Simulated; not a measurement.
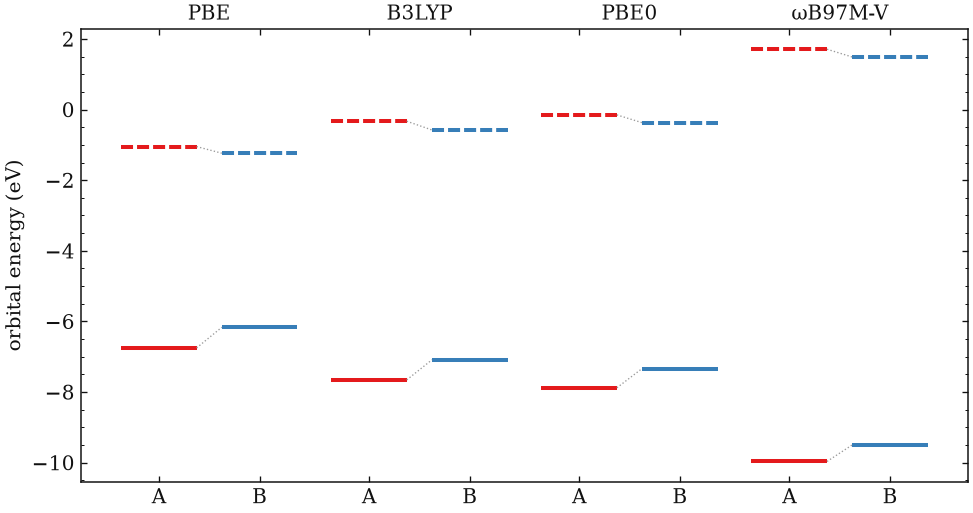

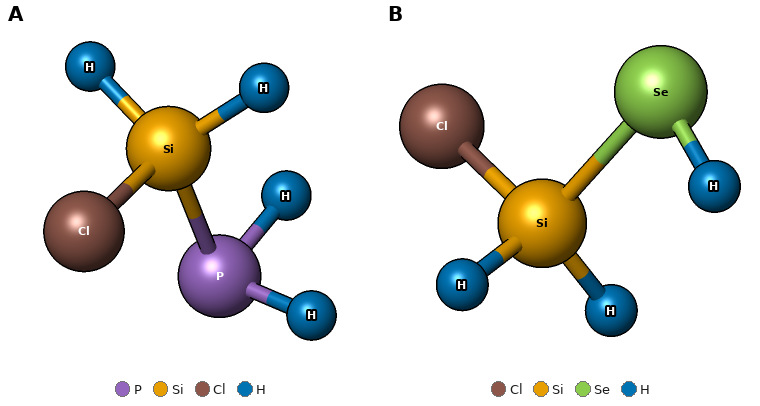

One change: A, SiPH₄Cl (SMILES P[SiH2]Cl), becomes B, SiH₃SeCl (SMILES Cl[SiH2][SeH]). PH₂ on Si is replaced by SeH. HOMO (solid) and LUMO (dashed) computed in def2-TZVPP at PBE0-D4/def2-TZVP geometries, both minima by their frequencies, gas phase. Empty levels above zero depend strongly on the basis.

Q: What does the change do to HOMO and LUMO?

A: PBE: the HOMO rises by 0.58 eV, the LUMO falls by 0.19 eV, and the separation goes from 5.70 to 4.93 eV. B3LYP: the HOMO rises by 0.57 eV, the LUMO falls by 0.25 eV, and the separation goes from 7.33 to 6.51 eV. PBE0: the HOMO rises by 0.55 eV, the LUMO falls by 0.22 eV, and the separation goes from 7.73 to 6.96 eV. ωB97M-V: the HOMO rises by 0.47 eV, the LUMO falls by 0.22 eV, and the separation goes from 11.68 to 10.99 eV.

Q: Do the functionals agree on the effect?

A: They agree on the direction for both levels; the HOMO shift lies between 0.47 and 0.58 eV and the LUMO shift between −0.25 and −0.19 eV, while the separations themselves differ by up to 6.1 eV between functionals.
